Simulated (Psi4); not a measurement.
SiH2Cl: single-point calculation

The run: single-point calculation of SiH2Cl, multiplicity 2, SMILES [SiH2]Cl. Method and program: SOS-MP2/6-311++G(3df,3pd), UHF, sfX2C (Psi4 1.11).

The geometry comes from this level: GFN2-xTB.

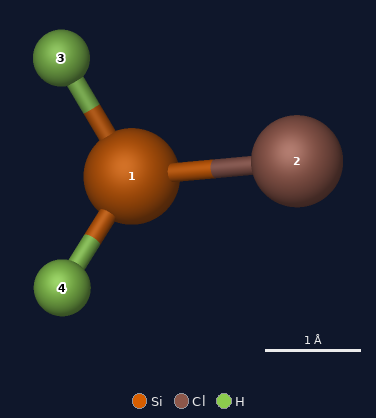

The structure (ball-and-stick view, seen at a tilt; atoms are numbered from 1 in the order of the input). Bond lengths as drawn: Cl–Si 2.02 Å and H–Si 1.45 Å.

### Input (clh2si.in)
```
memory 1600 mb

molecule m {
  0 2
  Si    -0.283580     0.237700     0.131590
  Cl     1.597690    -0.059610     0.811090
  H     -1.065000    -0.978280     0.263310
  H     -0.249110     0.800200    -1.205980
  no_reorient
  no_com
}

set basis 6-311++G(3df,3pd)
set reference uhf
set freeze_core true
set mp2_type df
set scf_initial_accelerator none
set num_frozen_uocc 1
set relativistic x2c

E, wfn = energy('sos-mp2', return_wfn=True)
```

Command:
```bash
psi4 -n 1 clh2si.in clh2si.out
```

### The program's output
```
Psi4 1.11 release

Relativistic analytic gradients are not implemented yet, re-routing to finite differences.

   => Loading Basis Set <=

    Name: 6-311++G(3DF,3PD)
    Role: ORBITAL
    Keyword: BASIS

         ---------------------------------------------------------
                                   SCF
                              UHF Reference
                        1 Threads,   1525 MiB Core
         ---------------------------------------------------------

  ==> Geometry <==

    Molecular point group: c1
    Full point group: C1

    Geometry (in Angstrom), charge = 0, multiplicity = 2:

       Center              X                  Y                   Z               Mass
    ------------   -----------------  -----------------  -----------------  -----------------
         SI          -0.283580000000     0.237700000000     0.131590000000    27.976926534650
         CL           1.597690000000    -0.059610000000     0.811090000000    34.968852682000
         H           -1.065000000000    -0.978280000000     0.263310000000     1.007825032230
         H           -0.249110000000     0.800200000000    -1.205980000000     1.007825032230

  Running in c1 symmetry.

  Rotational constants: A =      2.70394  B =      0.14306  C =      0.14281 [cm^-1]
  Rotational constants: A =  81062.16142  B =   4288.69540  C =   4281.41500 [MHz]
  Nuclear repulsion =   78.978688451799243

  Charge       = 0
  Multiplicity = 2
  Electrons    = 33
  Nalpha       = 17
  Nbeta        = 16

  ==> Algorithm <==

  SCF Algorithm Type is PK.
  DIIS enabled.
  MOM disabled.
  Fractional occupation disabled.
  Guess Type is SAD.
  Energy threshold   = 1.00e-08
  Density threshold  = 1.00e-08
  Integral threshold = 1.00e-12

  ==> Primary Basis <==

  Basis Set: 6-311++G(3DF,3PD)
    Blend: 6-311++G(3DF,3PD)
    Number of shells: 50
    Number of basis functions: 130
    Number of Cartesian functions: 144
    Spherical Harmonics?: true
    Max angular momentum: 3

   => Loading Basis Set <=

    Name: (6-311++G(3DF,3PD) AUX)
    Role: DECON
    Keyword: BASIS_RELATIVISTIC

  ==> Integral Setup <==

  Using in-core PK algorithm.
   Calculation information:
      Number of atoms:                   4
      Number of AO shells:              50
      Number of primitives:             77
      Number of atomic orbitals:       144
      Number of basis functions:       130

      Integral cutoff                 1.00e-12
      Number of threads:                 1

  Performing in-core PK
  Using 72513740 doubles for integral storage.
  We computed 739977 shell quartets total.
  Whereas there are 813450 unique shell quartets.

  ==> DiskJK: Disk-Based J/K Matrices <==

    J tasked:                  Yes
    K tasked:                  Yes
    wK tasked:                  No
    Memory [MiB]:             1144
    Schwarz Cutoff:          1E-12

 OEINTS: Using relativistic (X2C) overlap, kinetic, and potential integrals.
         ------------------------------------------------------------
         Spin-Free X2C Integrals at the One-Electron Level (SFX2C-1e)
         ------------------------------------------------------------

  ==> X2C Options <==

    Computational Basis: 6-311++G(3DF,3PD)
    X2C Basis: (6-311++G(3DF,3PD) AUX)
    The X2C Hamiltonian will be computed in the X2C Basis

    Comparing only 130 out of 170 elements of H_Dirac

    The 1-norm of |H_X2C - H_Dirac| is: 323.886080452758

    WARNING: The X2C and Dirac Hamiltonians have substatially different eigenvalues!
             This is probably caused by the recontraction of the basis set.

  Minimum eigenvalue in the overlap matrix is 7.0319729963E-04.
  Reciprocal condition number of the overlap matrix is 9.7055186875E-05.
    Using symmetric orthogonalization.

  ==> Pre-Iterations <==

  SCF Guess: Superposition of Atomic Densities via on-the-fly atomic UHF (no occupation information).

   -------------------------
    Irrep   Nso     Nmo
   -------------------------
     A        130     130
   -------------------------
    Total     130     130
   -------------------------

  ==> Iterations <==

                        Total Energy        Delta E     RMS |[F,P]|

   @UHF iter SAD:  -751.00492465717525   -7.51005e+02   0.00000e+00
   @UHF iter   1:  -751.45561142810902   -4.50687e-01   1.82780e-03 DIIS
   @UHF iter   2:  -751.48089466927013   -2.52832e-02   5.37879e-04 DIIS
   @UHF iter   3:  -751.48465046266267   -3.75579e-03   1.91904e-04 DIIS
   @UHF iter   4:  -751.48592394067055   -1.27348e-03   6.68291e-05 DIIS
   @UHF iter   5:  -751.48607614404750   -1.52203e-04   2.70493e-05 DIIS
   @UHF iter   6:  -751.48610851229250   -3.23682e-05   9.68394e-06 DIIS
   @UHF iter   7:  -751.48611274785378   -4.23556e-06   3.86135e-06 DIIS
   @UHF iter   8:  -751.48611334988163   -6.02028e-07   1.44697e-06 DIIS
   @UHF iter   9:  -751.48611342965478   -7.97731e-08   4.67273e-07 DIIS
   @UHF iter  10:  -751.48611343841674   -8.76196e-09   1.66927e-07 DIIS
   @UHF iter  11:  -751.48611343962875   -1.21202e-09   5.37421e-08 DIIS
   @UHF iter  12:  -751.48611343976484   -1.36083e-10   1.63234e-08 DIIS
   @UHF iter  13:  -751.48611343977836   -1.35287e-11   3.81574e-09 DIIS
  Energy and wave function converged.

  ==> Post-Iterations <==

   @Spin Contamination Metric:   4.768960234E-03
   @S^2 Expected:                7.500000000E-01
   @S^2 Observed:                7.547689602E-01
   @S   Expected:                5.000000000E-01
   @S   Observed:                5.000000000E-01

    Orbital Energies [Eh]
    ---------------------

    Alpha Occupied:

       1A   -105.166760     2A    -68.959815     3A    -10.633462
       4A     -8.037094     5A     -8.035332     6A     -8.034714
       7A     -6.194028     8A     -4.279880     9A     -4.270901
      10A     -4.269720    11A     -1.117040    12A     -0.734044
      13A     -0.544312    14A     -0.542800    15A     -0.500865
      16A     -0.461295    17A     -0.336181

    Alpha Virtual:

      18A      0.055225    19A      0.057859    20A      0.076376
      21A      0.079274    22A      0.093708    23A      0.099655
      24A      0.131354    25A      0.145515    26A      0.149216
      27A      0.164060    28A      0.198536    29A      0.204482
      30A      0.217116    31A      0.271156    32A      0.273566
      33A      0.303563    34A      0.336976    35A      0.359688
      36A      0.368428    37A      0.384303    38A      0.426975
      39A      0.449522    40A      0.470280    41A      0.531060
      42A      0.535153    43A      0.546764    44A      0.569923
      45A      0.579413    46A      0.597528    47A      0.632746
      48A      0.649591    49A      0.659482    50A      0.669356
      51A      0.717457    52A      0.747725    53A      0.754662
      54A      0.873070    55A      0.879475    56A      0.982994
      57A      0.983993    58A      1.051524    59A      1.149071
      60A      1.178715    61A      1.245063    62A      1.292132
      63A      1.292733    64A      1.311392    65A      1.312662
      66A      1.366157    67A      1.402234    68A      1.433288
      69A      1.438564    70A      1.441914    71A      1.547413
      72A      1.560308    73A      1.587556    74A      1.642099
      75A      1.718000    76A      1.825773    77A      2.157963
      78A      2.190829    79A      2.219439    80A      2.235425
      81A      2.384450    82A      2.396249    83A      2.471425
      84A      2.473656    85A      2.576230    86A      2.590908
      87A      2.606473    88A      2.621183    89A      2.649350
      90A      2.707271    91A      2.731991    92A      2.923008
      93A      2.994728    94A      3.015214    95A      3.338336
      96A      3.420534    97A      3.431293    98A      3.504407
      99A      3.671987   100A      3.682179   101A      3.744982
     102A      3.879096   103A      4.071025   104A      4.198040
     105A      4.225698   106A      4.243421   107A      4.396408
     108A      4.628730   109A      4.652747   110A      5.663350
     111A      5.669392   112A      5.721282   113A      5.762745
     114A      5.979721   115A      6.633507   116A      8.744050
     117A      8.757001   118A      8.784382   119A      8.814708
     120A      9.252101   121A      9.252741   122A     10.525130
     123A     12.188253   124A     12.498375   125A     12.949072
     126A     26.653292   127A     26.700138   128A     27.522327
     129A    138.248331   130A    206.282863

    Beta Occupied:

       1A   -105.165827     2A    -68.953254     3A    -10.632434
       4A     -8.035541     5A     -8.034202     6A     -8.032697
       7A     -6.184937     8A     -4.266898     9A     -4.265787
      10A     -4.256862    11A     -1.109555    12A     -0.693184
      13A     -0.535782    14A     -0.531512    15A     -0.479063
      16A     -0.457147

    Beta Virtual:

      17A      0.030682    18A      0.058762    19A      0.062047
      20A      0.077247    21A      0.096270    22A      0.098571
      23A      0.109943    24A      0.135293    25A      0.149563
      26A      0.153435    27A      0.182015    28A      0.208370
      29A      0.223725    30A      0.226251    31A      0.286343
      32A      0.302702    33A      0.326592    34A      0.344919
      35A      0.367753    36A      0.388369    37A      0.404168
      38A      0.439837    39A      0.454665    40A      0.477271
      41A      0.533345    42A      0.543847    43A      0.556448
      44A      0.584100    45A      0.590438    46A      0.605697
      47A      0.635274    48A      0.658319    49A      0.667141
      50A      0.678572    51A      0.729428    52A      0.751583
      53A      0.760108    54A      0.892079    55A      0.892471
      56A      1.005132    57A      1.012270    58A      1.075440
      59A      1.161509    60A      1.188460    61A      1.273038
      62A      1.301876    63A      1.312682    64A      1.325740
      65A      1.331575    66A      1.374321    67A      1.416716
      68A      1.439440    69A      1.444695    70A      1.457606
      71A      1.563080    72A      1.570561    73A      1.592166
      74A      1.650250    75A      1.728114    76A      1.833536
      77A      2.164447    78A      2.196546    79A      2.222159
      80A      2.240165    81A      2.387469    82A      2.398790
      83A      2.474942    84A      2.476651    85A      2.578592
      86A      2.595930    87A      2.608241    88A      2.624803
      89A      2.652092    90A      2.712857    91A      2.734314
      92A      2.927816    93A      2.999234    94A      3.017374
      95A      3.341963    96A      3.423909    97A      3.434451
      98A      3.507792    99A      3.675240   100A      3.686531
     101A      3.748092   102A      3.881775   103A      4.080610
     104A      4.204141   105A      4.231315   106A      4.249193
     107A      4.398327   108A      4.631218   109A      4.657682
     110A      5.664253   111A      5.670423   112A      5.722579
     113A      5.763123   114A      5.981927   115A      6.642959
     116A      8.746651   117A      8.759522   118A      8.786408
     119A      8.816910   120A      9.254698   121A      9.254955
     122A     10.526612   123A     12.204911   124A     12.503281
     125A     12.952033   126A     26.654916   127A     26.700563
     128A     27.523020   129A    138.253497   130A    206.283440

    Final Occupation by Irrep:
              A
    DOCC [    16 ]
    SOCC [     1 ]
    NA   [    17 ]
    NB   [    16 ]

  @UHF Final Energy:  -751.48611343977836

   => Energetics <=

    Nuclear Repulsion Energy =             78.9786884517992434
    One-Electron Energy =               -1197.1766766273772191
    Two-Electron Energy =                 366.7118747357998245
    Total Energy =                       -751.4861134397782507

  UHF NO Occupations:
  HONO-2 :   15  A 1.9996867
  HONO-1 :   16  A 1.9982557
  HONO-0 :   17  A 1.0000000
  LUNO+0 :   18  A 0.0017443
  LUNO+1 :   19  A 0.0003133
  LUNO+2 :   20  A 0.0001845
  LUNO+3 :   21  A 0.0001085

Computation Completed

Properties will be evaluated at   0.000000,   0.000000,   0.000000 [a0]

Properties computed using the SCF density matrix

 Multipole Moments:

 ------------------------------------------------------------------------------------
     Multipole            Electronic (a.u.)      Nuclear  (a.u.)        Total (a.u.)
 ------------------------------------------------------------------------------------

 L = 1.  Multiply by 2.5417464519 to convert [e a0] to [Debye]
 Dipole X            :        -41.7574675           41.3405936           -0.4168739
 Dipole Y            :         -4.0343541            4.0371164            0.0027623
 Dipole Z            :        -27.9822354           27.7565241           -0.2257113
 Magnitude           :                                                    0.4740644

 ------------------------------------------------------------------------------------

	total time  =          4 seconds =       0.07 minutes
   => Loading Basis Set <=

    Name: (6-311++G(3DF,3PD) AUX)
    Role: DECON
    Keyword: BASIS_RELATIVISTIC

 MINTS: Wrapper to libmints.

   Calculation information:
      Number of threads:                 1
      Number of atoms:                   4
      Number of AO shells:              50
      Number of SO shells:              50
      Number of primitives:             77
      Number of atomic orbitals:       144
      Number of basis functions:       130

      Number of irreps:                  1
      Integral cutoff                 1.00e-12
      Number of functions per irrep: [ 130 ]

 OEINTS: Overlap, kinetic, potential, dipole, and quadrupole integrals
         stored in file 35.

      Computing two-electron integrals...done
      Computed 32353449 non-zero two-electron integrals.
        Stored in file 33.

  Module OCC Options:
  ----------------------------------------------------------------------------
  ACTIVE                        => (empty)
  BASIS_RELATIVISTIC            => (empty)
  BENCH                         => (empty)
  CACHELEVEL                    => (empty)
  CCL_ENERGY                    => (empty)
  CC_MAXITER                    => (empty)
  CC_TYPE                       => (empty)
  CEPA_OS_SCALE                 => (empty)
  CEPA_SOS_SCALE                => (empty)
  CEPA_SS_SCALE                 => (empty)
  CEPA_TYPE                     => (empty)
  CI_TYPE                       => (empty)
  CUBEPROP_BASIS_FUNCTIONS      => (empty)
  CUBEPROP_FILEPATH             => (empty)
  CUBEPROP_ISOCONTOUR_THRESHOLD => (empty)
  CUBEPROP_ORBITALS             => (empty)
  CUBEPROP_TASKS                => (empty)
  CUBIC_BASIS_TOLERANCE         => (empty)
  CUBIC_BLOCK_MAX_POINTS        => (empty)
  CUBIC_GRID_OVERAGE            => (empty)
  CUBIC_GRID_SPACING            => (empty)
  CUTOFF                        => (empty)
  DDX                           => (empty)
  DEBUG                         => (empty)
  DERTYPE                       => (empty)
  DF_BASIS_CC                   => (empty)
  DIE_IF_NOT_CONVERGED          => (empty)
  DIIS_MAX_VECS                 => (empty)
  DIIS_MIN_VECS                 => (empty)
  DKH_ORDER                     => (empty)
  DOCC                          => (empty)
  DO_DIIS                       => (empty)
  DO_LEVEL_SHIFT                => (empty)
  DO_SCS                        => (empty)
  DO_SOS                        => (empty)
  E3_SCALE                      => (empty)
  EA_POLES                      => (empty)
  EKT_EA                        => (empty)
  EKT_IP                        => (empty)
  EP_EA_POLES                   => (empty)
  EP_IP_POLES                   => (empty)
  EP_MAXITER                    => (empty)
  EXTERNAL_POTENTIAL_SYMMETRY   => (empty)
  E_CONVERGENCE                 => 1e-06           !
  FREEZE_CORE                   => TRUE            !
  FREEZE_CORE_POLICY            => (empty)
  FROZEN_DOCC                   => (empty)
  FROZEN_UOCC                   => (empty)
  INTEGRAL_PACKAGE              => (empty)
  IP_POLES                      => (empty)
  LEVEL_SHIFT                   => (empty)
  LITERAL_CFOUR                 => (empty)
  LS_THC_BASIS_TOLERANCE        => (empty)
  LS_THC_DF                     => (empty)
  LS_THC_PRUNING_SCHEME         => (empty)
  LS_THC_RADIAL_POINTS          => (empty)
  LS_THC_SPHERICAL_POINTS       => (empty)
  LS_THC_S_EPSILON              => (empty)
  LS_THC_WEIGHTS_TOLERANCE      => (empty)
  MAT_NUM_COLUMN_PRINT          => (empty)
  MAX_MOGRAD_CONVERGENCE        => (empty)
  MAX_RADIAL_MOMENT             => (empty)
  MBIS_D_CONVERGENCE            => (empty)
  MBIS_MAXITER                  => (empty)
  MBIS_PRUNING_SCHEME           => (empty)
  MBIS_RADIAL_POINTS            => (empty)
  MBIS_SPHERICAL_POINTS         => (empty)
  MOGRAD_DAMPING                => (empty)
  MOLDEN_WITH_VIRTUAL           => (empty)
  MO_MAXITER                    => (empty)
  MO_READ                       => (empty)
  MO_STEP_MAX                   => (empty)
  MO_WRITE                      => (empty)
  MP2_OS_SCALE                  => (empty)
  MP2_SOS_SCALE                 => (empty)
  MP2_SOS_SCALE2                => (empty)
  MP2_SS_SCALE                  => (empty)
  MP2_TYPE                      => DF              !
  MP_TYPE                       => (empty)
  NAT_ORBS                      => (empty)
  NUM_FROZEN_DOCC               => (empty)
  NUM_FROZEN_UOCC               => 1               !
  NUM_GPUS                      => (empty)
  OCC_ORBS_PRINT                => (empty)
  OEPROP                        => (empty)
  OPT_METHOD                    => (empty)
  ORBITAL_OPTIMIZER_PACKAGE     => (empty)
  ORB_OPT                       => FALSE           !
  ORB_RESP_SOLVER               => (empty)
  ORTH_TYPE                     => (empty)
  OS_SCALE                      => (empty)
  PARENT_SYMMETRY               => (empty)
  PCG_BETA_TYPE                 => (empty)
  PCG_CONVERGENCE               => (empty)
  PCG_MAXITER                   => (empty)
  PCM                           => (empty)
  PE                            => (empty)
  PRINT                         => (empty)
  PRINT_NOONS                   => (empty)
  PROPERTIES                    => (empty)
  PROPERTIES_ORIGIN             => (empty)
  PUREAM                        => (empty)
  QC_MODULE                     => (empty)
  RAS1                          => (empty)
  RAS2                          => (empty)
  RAS3                          => (empty)
  RAS4                          => (empty)
  RELATIVISTIC                  => X2C             !
  RELAXED                       => (empty)
  REMP_A                        => (empty)
  RESTRICTED_DOCC               => (empty)
  RESTRICTED_UOCC               => (empty)
  RMS_MOGRAD_CONVERGENCE        => (empty)
  R_CONVERGENCE                 => (empty)
  SCF_TYPE                      => (empty)
  SCREENING                     => (empty)
  SCS_TYPE                      => (empty)
  SOCC                          => (empty)
  SOS_TYPE                      => (empty)
  SPIN_SCALE_TYPE               => SOS             !
  SS_SCALE                      => (empty)
  SYMMETRIZE                    => (empty)
  TPDM_ABCD_TYPE                => (empty)
  WFN                           => (empty)
  WFN_TYPE                      => OMP2            !
  WRITER_FILE_LABEL             => (empty)
  ZORA_BASIS_TOLERANCE          => (empty)
  ZORA_NR_DEBUG                 => (empty)
  ZORA_PRUNING_SCHEME           => (empty)
  ZORA_RADIAL_POINTS            => (empty)
  ZORA_SPHERICAL_POINTS         => (empty)

 ==============================================================================
 ==============================================================================
 ==============================================================================

                             MP2

 ==============================================================================
 ==============================================================================
 ==============================================================================

	MO spaces per irreps...

	IRREP   FC   AOCC  BOCC  AVIR    BVIR  FV
	==========================================
	   A    10     7     6   112    113     1
	==========================================

RuntimeError: Frozen virtual not implemented in OCC module standard methods

Printing out the relevant lines from the Psithon --> Python processed input file:
    core.set_global_option("FREEZE_CORE", "true")
    core.set_global_option("MP2_TYPE", "df")
    core.set_global_option("SCF_INITIAL_ACCELERATOR", "none")
    core.set_global_option("NUM_FROZEN_UOCC", 1)
    core.set_global_option("RELATIVISTIC", "x2c")
--> E, wfn = energy('sos-mp2', return_wfn=True)

!----------------------------------------------------------------!
!                                                                !
!  Frozen virtual not implemented in OCC module standard methods !
!                                                                !
!----------------------------------------------------------------!

    Psi4 run time: 0:00:05.70
```

### Outcome

```tsv
quantity	value
outcome	refused by the program
hardware	1 thread of Intel Xeon (Granite Rapids), 16 GiB of memory available, shared host
```

### What went wrong

Settings chosen away from the usual ones: scf_initial_accelerator set to none; num_frozen_uocc set to 1. The program refused the input: “Frozen virtual not implemented in OCC module standard methods”

The Psi4 run behind this (4 atoms in its input) lasted 6.6 s of wall time on one thread of Intel Xeon 6975P-C (Granite Rapids). The machine was shared with other jobs, which can slow a run.
